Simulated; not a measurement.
## Geometry relaxation, with input and output: ZnNiF4 (part 1 of 3)

The run: geometry relaxation of ZnNiF4 (P4/mmm, 6 atoms in the cell). Method and program: DFT PBE, scalar-relativistic, plane waves, PAW, spin-polarised.

The structure was made by a generator, so it may or may not be a known phase. Figures and captions count atoms from 1; the log counts them from 0 in places.

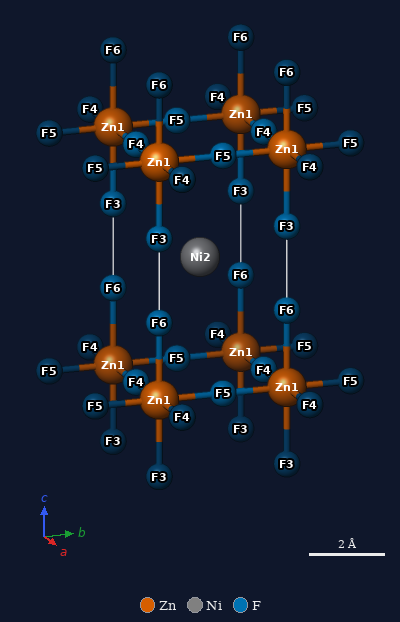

The starting structure (ball-and-stick view of the cell of the calculation, seen slightly off an axis; neighbours outside the cell are drawn fainter; atoms are numbered from 1 in the order of the input). An atom can appear more than once, as a periodic image.

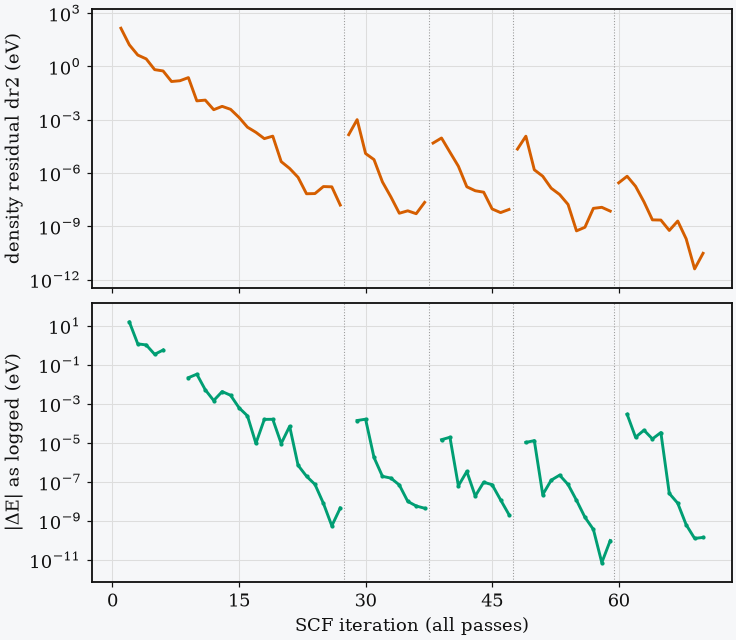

Convergence of the self-consistent field: density residual dr2 and size of the energy change against the SCF iteration. The dotted lines part the SCF passes of the relaxation: geometry steps, rejected trials and re-solves on a re-selected basis. The 5 passes take 10 to 27 iterations each, 70 in all.

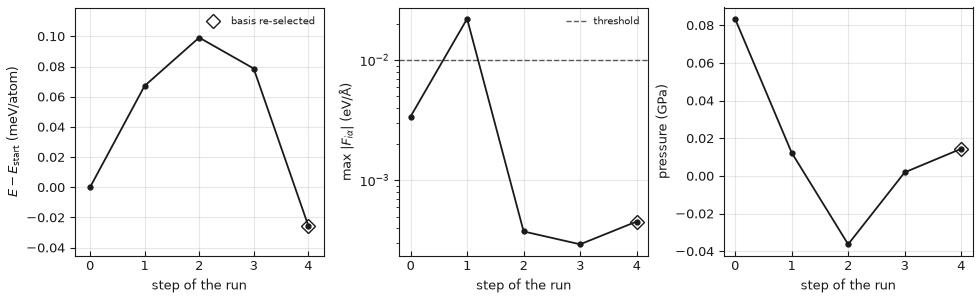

Progress of the relaxation, step by step (the first geometry is step 0 here and step 1 in the log). After 3 geometry steps the energy has risen by 0.1 meV per atom. The largest force component goes from 0.0034 to 0.00046 eV/Å. The pressure goes from 0.08 to 0.01 GPa. The atoms keep their places relative to the cell (all moves are under 0.005 Å). A last SCF at the same geometry on a re-selected plane-wave basis shifts the energy by −0.1 meV per atom.

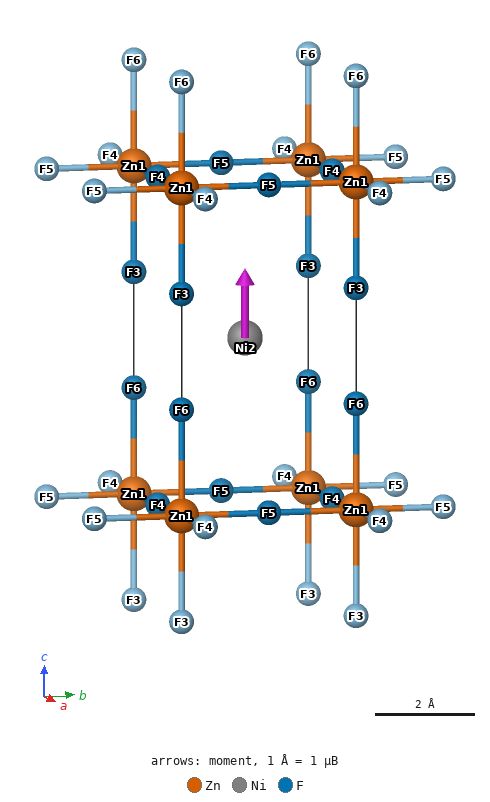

Magnetic moments of the sites as pink arrows (ball-and-stick view of the cell of the calculation, seen slightly off an axis; neighbours outside the cell are drawn fainter; atoms are numbered from 1 in the order of the input); small moments hardly show. The run is collinear, so the axis drawn is arbitrary. Site moments: Ni2 (1.42 μB); F3, F6 (0.07 μB). They are counted near the atoms and needn't add up to the moment of the cell.

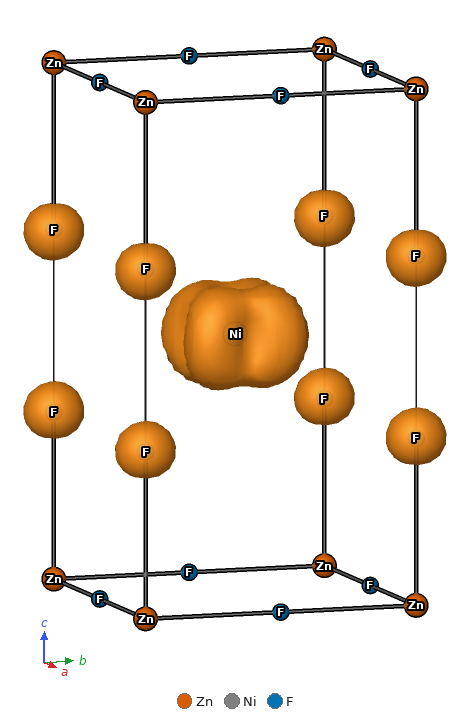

Isosurfaces of the magnetisation density (up minus down) at +0.08 (orange) and −0.08 e/Å³ (purple), seen slightly off an axis. Sticks mark near contacts. The outline is the cell set on symmetry axes. The cell of the calculation (6 atoms) carries 1.6 μB net. Only one sign reaches the isovalue. The fields are those of the smooth PAW valence density.

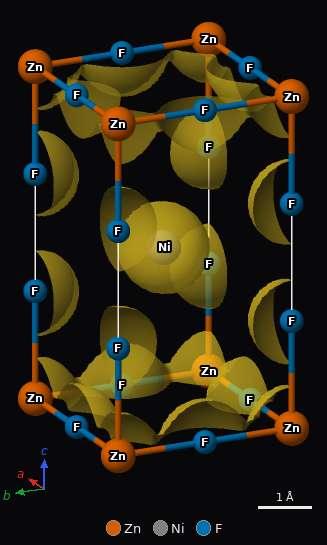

Isosurface of the valence charge density (pseudo) at 0.6 e/Å³ (yellow), seen at an oblique angle. Sticks mark near contacts. The outline is the cell set on symmetry axes. At this value the density is joined into sheets; it holds about 85 % of the electrons treated as valence (semicore included). It is pinched off along the Ni–F (2.85 Å) contacts. On the grid the lowest density along these lines, outside the cores, is 0.72 e/Å³ (Zn–F, 1.83 Å) and 0.07 e/Å³ (Ni–F, 2.85 Å).

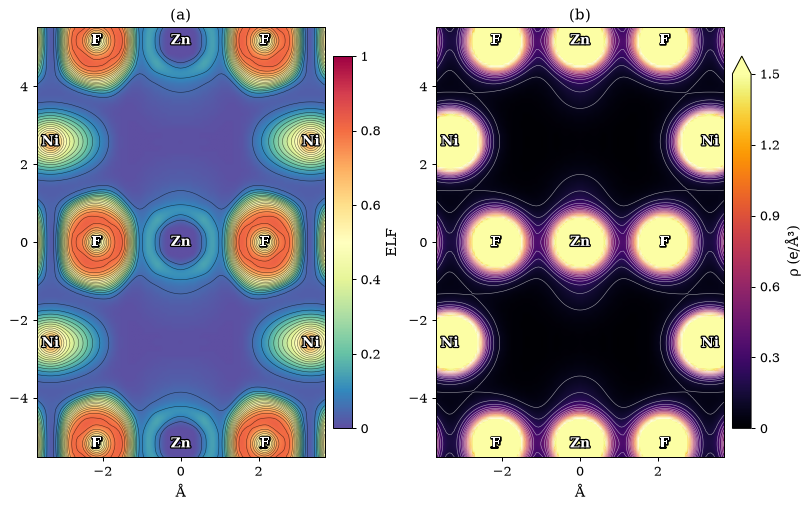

(a) ELF; (b) valence pseudo-density on the (11̄0) plane of the conventional cell. Atoms in the plane: Zn, Ni and F. Away from the nuclei the density in this plane falls to 0.005 e/Å³ at its lowest. The strong features right at Ni lie inside the PAW spheres (semicore, d or f shells) and say nothing about bonding.

These pictures come from the run below.

Input:
```yaml
crystal:
  lattice:
    - [3.6616852375, 0.0, 0.0]
    - [0.0, 3.6616852375, 0.0]
    - [0.0, 0.0, 6.6725995711]
  atoms:
    - { symbol: Zn, position: [0.0, 0.0, 0.0] }
    - { symbol: Ni, position: [0.5, 0.5, 0.5], spin: 1.56 }
    - { symbol: F, position: [0.0, 0.0, 0.6769202175] }
    - { symbol: F, position: [0.5, 0.0, 0.0] }
    - { symbol: F, position: [0.0, 0.5, 0.0] }
    - { symbol: F, position: [0.0, 0.0, 0.3230797825] }
basis:
  ecutwfc: 420
kpoints:
  mp_grid: { grid: [10, 10, 6] }
hamiltonian:
  xc: pbe
scf:
  occupations: { method: gaussian, width: 0.1 }
output:
  forces: true
  stress: true
  eigenvalues: true
  populations: true
  write_density: true
  write_potential: true
  elf: true
  volumetric_format: npy
magnetization:
  spin_polarized: true
relax:
  adjacent_minimum: "off"
  f_tol: 0.01
  max_steps: 80
  cell: { stress_tol: 0.05 }
```

Run as:
```bash
dft run input.yaml --threads 1 --pin off --max-ram 2560MiB --backend cpu --events-out ev --progress --plain --runs-dir out
```

The program's output:
```
Engine: dft, x86_64-unknown-linux-gnu
Pseudopotentials: kind: paw
Pseudopotential: Zn, paw, valence charge 12, recommended cutoff 420 eV (normal), Zn.paw
Pseudopotential: Ni, paw, valence charge 18, recommended cutoff 420 eV (normal), Ni.paw
Pseudopotential: F, paw, valence charge 7, recommended cutoff 420 eV (normal), F.paw
Functional definition: PBE
  parameter kappa = 0.804
  parameter beta = 0.06672455060314922
  exchange = pbe_x(kappa = kappa, mu = beta*pi^2/3)
  correlation = pbe_c(beta = beta)
Crystal: 6 atoms, lattice volume = 89.466 Å³
Basis set: ecut = 420 eV, 1783 PW (Γ), exchange–correlation on 50×50×90 points (8 copies of the dense FFT grid, shifted against one another)
Bands: 36, of which v1, the nominal top of the filled ones, is band 29 counted from 1 (28 counted from 0)
Symmetry: 16 space group operations
Space group: P4/mmm (ITA 123), of the structure as read, at distance tolerance 4.5e-5 Å
Magnetic group: BNS 123.339 (UNI 999), of the structure as read, at distance tolerance 4.5e-5 Å
k-points: 84 of 600
Non-local potential: Zn, projectors of the file, l = 0: 2, l = 1: 2, l = 2: 3, l = 3: 1
Non-local potential: Ni, projectors of the file, l = 0: 3, l = 1: 2, l = 2: 3, l = 3: 1
Non-local potential: F, projectors of the file, l = 0: 2, l = 1: 2, l = 2: 1
PAW form: soft (Blöchl's): semilocal exchange-correlation on the pseudo side does not see the compensation charge
PAW one-centre angular grid: Zn, 590 points (default); XC on 64 Gauss nodes
PAW one-centre angular grid: Ni, 590 points (default); XC on 64 Gauss nodes
PAW one-centre angular grid: F, 110 points (default); XC on 64 Gauss nodes
Starting moments: Σ|m| = 1.56 μB on 1 of 6 sites
Initial wavefunctions: pseudopotential atomic-orbital guess
Functional: x = pbe(κ = 0.804, μ = 0.2195149727645171), c = pbe(β = 0.06672455060314922)
```

Timing: the PBE cell relaxation behind this (6 atoms in its input) needed 9.3 min of wall time on one thread of Intel Xeon at 2.5 GHz (Skylake/Cascade Lake), with a peak memory of 0.69 GiB. The host was shared with other jobs. The program was a development build.
